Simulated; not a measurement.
## Si2H7OF: nudged elastic band (part 2 of 2)

The same run, continued: Si2H7OF; RKS B3LYP-D4/def2-SVP. It belongs to a series of runs on one base structure; here: band between the two ends.

Geometry of the input (Å):
```
Si 0.5591  0.0872  -0.0729
F  0.0160  -0.2196  1.4531
H  2.0353  -0.0900  -0.0288
H  0.2146  1.4845  -0.4287
H  -0.0472  -0.9012  -0.9984
O  -2.4941  0.2550  0.5700
Si -3.5101  -1.0063  0.1578
H  -2.7444  -2.2397  -0.2031
H  -4.4460  -1.3545  1.2704
H  -4.2923  -0.5480  -1.0204
H  -1.8727  0.1000  1.2977
```

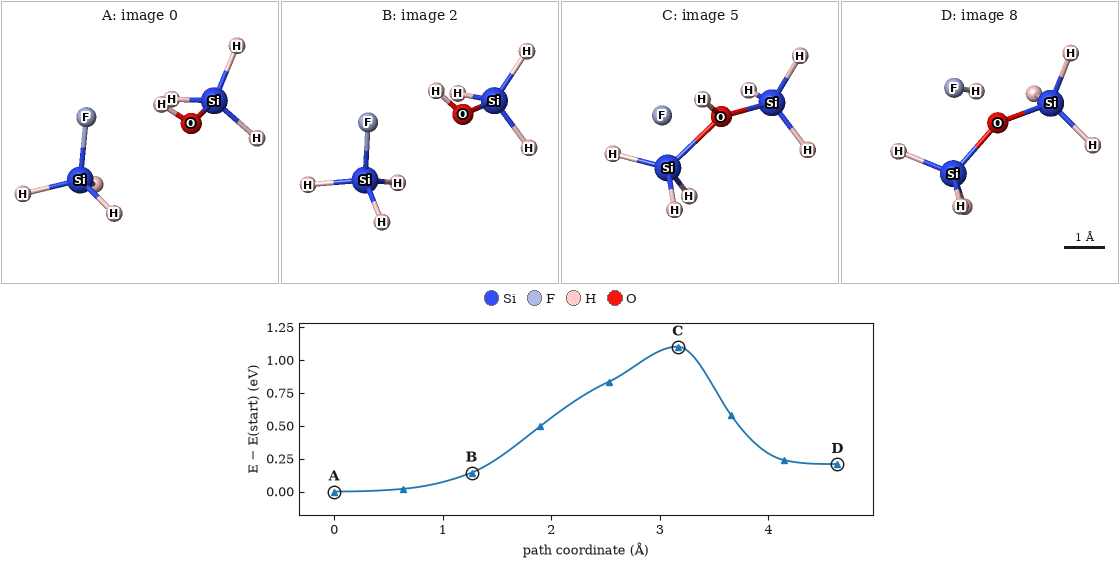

Fig. 1: Images of the last band (counted from 0; ball-and-stick, seen at a tilt) above the energy along the path; the line is a cubic interpolation that uses the forces. The highest image is number 5, 1.102 eV above the start and 0.893 eV above the end (the climbing image); the end lies 0.209 eV above the start. The path is 4.64 Å long. The band converged in 28 iterations.

```
Total energy: -20626.90153690 eV, -758.0246500652 hartree
Atom 0 at    -0.103869     0.118871    -0.107074 Å, force    -0.000096     0.000477    -0.000309 eV/Å
Atom 1 at    -0.211234     0.628154     1.742171 Å, force    -0.000129     0.000338     0.000611 eV/Å
Atom 2 at     1.070184    -0.731029     0.223513 Å, force    -0.000304    -0.000116    -0.000029 eV/Å
Atom 3 at     0.123852     1.544302    -0.461234 Å, force     0.000191     0.000015    -0.000081 eV/Å
Atom 4 at    -0.527754    -0.461608    -1.443486 Å, force     0.000104     0.000100     0.000013 eV/Å
Atom 5 at    -1.764528    -0.353009     0.606553 Å, force     0.002157    -0.000429    -0.002005 eV/Å
Atom 6 at    -3.168102    -1.157695     0.075206 Å, force    -0.000652     0.000178     0.001135 eV/Å
Atom 7 at    -2.823646    -2.563482    -0.255448 Å, force    -0.000110    -0.000062     0.000095 eV/Å
Atom 8 at    -4.126246    -1.096985     1.208126 Å, force     0.000037     0.000137     0.000012 eV/Å
Atom 9 at    -3.697400    -0.447105    -1.114973 Å, force     0.000066    -0.000044    -0.000036 eV/Å
Atom 10 at    -1.352956     0.086785     1.523344 Å, force    -0.001265    -0.000594     0.000593 eV/Å
Dipole moment:    -0.581886    -0.272712    -0.068702 e Å
this run last wrote the band of iteration 28 to [file]
```

### The last band as extended XYZ (Å, eV, eV/Å)
```
11
Properties=species:S:1:pos:R:3:forces:R:3 image=0 energy=-20628.00353
Si    0.5591    0.0872   -0.0729    0.0076  -0.0062   0.0147
F     0.0160   -0.2196    1.4531    0.0027   0.0045  -0.0160
H     2.0353   -0.0900   -0.0288   -0.0046  -0.0009  -0.0011
H     0.2146    1.4845   -0.4287   -0.0042  -0.0036   0.0004
H    -0.0472   -0.9012   -0.9984   -0.0007   0.0060   0.0029
O    -2.4941    0.2550    0.5700   -0.0061  -0.0259   0.0023
Si   -3.5101   -1.0063    0.1578    0.0023   0.0148  -0.0012
H    -2.7444   -2.2397   -0.2031   -0.0026   0.0057   0.0040
H    -4.4460   -1.3545    1.2704    0.0097   0.0014  -0.0069
H    -4.2923   -0.5480   -1.0204    0.0047  -0.0014   0.0093
H    -1.8727    0.1000    1.2977   -0.0087   0.0054  -0.0084
11
Properties=species:S:1:pos:R:3:forces:R:3 image=1 energy=-20627.98339
Si    0.5197    0.1468   -0.1012    0.0096  -0.0097   0.0010
F     0.0776   -0.0653    1.4704   -0.0004  -0.0424  -0.0050
H     1.9470   -0.2619   -0.1797    0.0240   0.0280  -0.0062
H     0.3637    1.5794   -0.4540   -0.0226  -0.0061   0.0161
H    -0.3016   -0.7326   -0.9667    0.0233  -0.0237  -0.0026
O    -2.4893    0.1830    0.7079   -0.0168   0.0216  -0.0026
Si   -3.4751   -1.0478    0.1612   -0.0054   0.0092   0.0019
H    -2.7148   -2.3138   -0.0793    0.0122   0.0169   0.0097
H    -4.5762   -1.3506    1.1242   -0.0039  -0.0043   0.0029
H    -4.0572   -0.5712   -1.1205   -0.0180  -0.0058   0.0012
H    -1.8755    0.0012    1.4344   -0.0021   0.0164  -0.0164
11
Properties=species:S:1:pos:R:3:forces:R:3 image=2 energy=-20627.85993
Si    0.4581    0.2298   -0.1088    0.0922  -0.0022  -0.0112
F     0.0797    0.2421    1.4931    0.0260  -0.1280  -0.0296
H     1.7791   -0.4448   -0.1536    0.1504   0.0873  -0.0773
H     0.5160    1.6401   -0.5676    0.0316   0.0080   0.0100
H    -0.4817   -0.5448   -0.9528    0.0434  -0.0556   0.0855
O    -2.3662    0.0139    0.7414   -0.1470   0.1128   0.0282
Si   -3.4307   -1.1183    0.1483   -0.0549   0.0210   0.0163
H    -2.7994   -2.4440   -0.1464    0.0406   0.0504   0.0494
H    -4.5438   -1.3397    1.1153   -0.0873  -0.0617  -0.0257
H    -3.9384   -0.5375   -1.1211   -0.0711  -0.0348  -0.0044
H    -1.8546   -0.1297    1.5488   -0.0239   0.0027  -0.0411
11
Properties=species:S:1:pos:R:3:forces:R:3 image=3 energy=-20627.50627
Si    0.2983    0.2460   -0.0949    0.2255   0.0566  -0.0439
F     0.0300    0.4787    1.5253    0.0661  -0.1426  -0.0787
H     1.5288   -0.5803   -0.0247    0.2815   0.1165  -0.1316
H     0.4518    1.6288   -0.6084    0.1602   0.0494  -0.0548
H    -0.5490   -0.4661   -1.0927    0.0280  -0.0344   0.1876
O    -2.1202   -0.1819    0.7006   -0.2560   0.1681   0.0402
Si   -3.3348   -1.1627    0.1274   -0.1049   0.0017   0.0362
H    -2.8573   -2.5392   -0.2030    0.0000   0.0236   0.0497
H    -4.3953   -1.2360    1.1669   -0.1753  -0.1012  -0.0336
H    -3.8161   -0.5044   -1.1140   -0.0875  -0.0597  -0.0099
H    -1.8179   -0.1156    1.6143   -0.1376  -0.0780   0.0388
11
Properties=species:S:1:pos:R:3:forces:R:3 image=4 energy=-20627.16784
Si    0.0777    0.1968   -0.0609    0.1160   0.0658   0.0348
F    -0.0333    0.6338    1.5855    0.1211  -0.0047  -0.0911
H     1.2679   -0.6845    0.1085    0.1290   0.0321  -0.0751
H     0.2985    1.5744   -0.5812    0.1129   0.0348  -0.0661
H    -0.5630   -0.4557   -1.2688   -0.0249   0.0063   0.1167
O    -1.8767   -0.3317    0.6661   -0.0614   0.0146   0.0394
Si   -3.2356   -1.1703    0.1016   -0.0506  -0.0157   0.0044
H    -2.8528   -2.5687   -0.2208   -0.0154  -0.0021   0.0087
H    -4.2332   -1.1309    1.2018   -0.0714  -0.0333  -0.0108
H    -3.7315   -0.4705   -1.1088   -0.0185  -0.0126   0.0034
H    -1.6997   -0.0257    1.5735   -0.2369  -0.0851   0.0358
11
Properties=species:S:1:pos:R:3:forces:R:3 image=5 energy=-20626.90126
Si   -0.1039    0.1189   -0.1071   -0.0001   0.0005  -0.0003
F    -0.2112    0.6282    1.7422   -0.0001   0.0003   0.0006
H     1.0702   -0.7310    0.2235   -0.0003  -0.0001   0.0000
H     0.1239    1.5443   -0.4612    0.0002   0.0000  -0.0001
H    -0.5278   -0.4616   -1.4435    0.0001   0.0001   0.0000
O    -1.7645   -0.3530    0.6066    0.0022  -0.0004  -0.0020
Si   -3.1681   -1.1577    0.0752   -0.0007   0.0002   0.0011
H    -2.8236   -2.5635   -0.2554   -0.0001  -0.0001   0.0001
H    -4.1262   -1.0970    1.2081    0.0000   0.0001   0.0000
H    -3.6974   -0.4471   -1.1150    0.0001   0.0000   0.0000
H    -1.3530    0.0868    1.5233   -0.0013  -0.0006   0.0006
11
Properties=species:S:1:pos:R:3:forces:R:3 image=6 energy=-20627.42068
Si   -0.1885    0.0415   -0.2407   -0.2191  -0.1980  -0.3673
F    -0.3135    0.6342    1.9792   -0.2447   0.0620   0.5566
H     0.9890   -0.7252    0.2521   -0.2036   0.0250   0.0521
H     0.0726    1.4992   -0.3949   -0.1434  -0.1253   0.0966
H    -0.4874   -0.4771   -1.5959    0.0837  -0.0798  -0.3952
O    -1.7165   -0.3694    0.5053    0.1263  -0.0311  -0.2559
Si   -3.1374   -1.1467    0.0371    0.0791   0.0190  -0.0566
H    -2.8368   -2.5649   -0.2962   -0.0308  -0.0205  -0.0300
H    -4.0915   -1.0891    1.1810    0.1019   0.0380  -0.0202
H    -3.7096   -0.4416   -1.1398   -0.0456  -0.0289  -0.0370
H    -1.1621    0.2063    1.7096    0.4963   0.3394   0.4568
11
Properties=species:S:1:pos:R:3:forces:R:3 image=7 energy=-20627.76428
Si   -0.2165   -0.0111   -0.3813   -0.0154  -0.0288  -0.0774
F    -0.4030    0.6839    2.3124   -0.0393   0.0311   0.1647
H     0.9150   -0.7422    0.2397   -0.0382  -0.0100  -0.0138
H     0.0104    1.4547   -0.3867   -0.0330  -0.0259  -0.0077
H    -0.4127   -0.4908   -1.7769    0.0325  -0.0137  -0.0967
O    -1.6676   -0.3761    0.4292    0.0264  -0.0027  -0.0415
Si   -3.1068   -1.1397    0.0076    0.0149   0.0044  -0.0059
H    -2.8413   -2.5656   -0.3312   -0.0052  -0.0012  -0.0062
H    -4.0207   -1.0578    1.1772    0.0395   0.0209   0.0093
H    -3.7136   -0.4505   -1.1650   -0.0067  -0.0080  -0.0053
H    -1.1248    0.2624    1.8716    0.0246   0.0340   0.0805
11
Properties=species:S:1:pos:R:3:forces:R:3 image=8 energy=-20627.79441
Si   -0.1698   -0.0522   -0.4471    0.0080   0.0030  -0.0013
F    -0.6411    0.7349    2.4819    0.0007   0.0011   0.0010
H     0.9640   -0.7030    0.2530   -0.0021  -0.0005   0.0010
H     0.0010    1.4206   -0.5007   -0.0008  -0.0012   0.0008
H    -0.2908   -0.5967   -1.8310    0.0001   0.0004   0.0003
O    -1.6045   -0.4153    0.3734    0.0004  -0.0004  -0.0029
Si   -3.0867   -1.1220    0.0132   -0.0090  -0.0037   0.0007
H    -2.8805   -2.5194   -0.4595    0.0009   0.0010   0.0006
H    -3.8841   -1.1132    1.2666    0.0013  -0.0001  -0.0010
H    -3.7804   -0.3374   -1.0461    0.0003   0.0004   0.0021
H    -1.2087    0.2709    1.8929    0.0001   0.0000  -0.0012
```

### Results in brief

```json
{"quantity": "outcome", "value": "converged"}
{"quantity": "highest image above the start", "value": "1.102 eV"}
{"quantity": "highest image above the end", "value": "0.893 eV"}
{"quantity": "hardware", "value": "2 threads of Arm Neoverse V2, 24 GiB of memory available, shared host"}
{"quantity": "wall time", "value": "5.5 min (CPU time 11 min)"}
{"quantity": "peak memory", "value": "0.2 GiB"}
```

### Remarks

Whether the highest image is a saddle point, and of what order, was not checked.
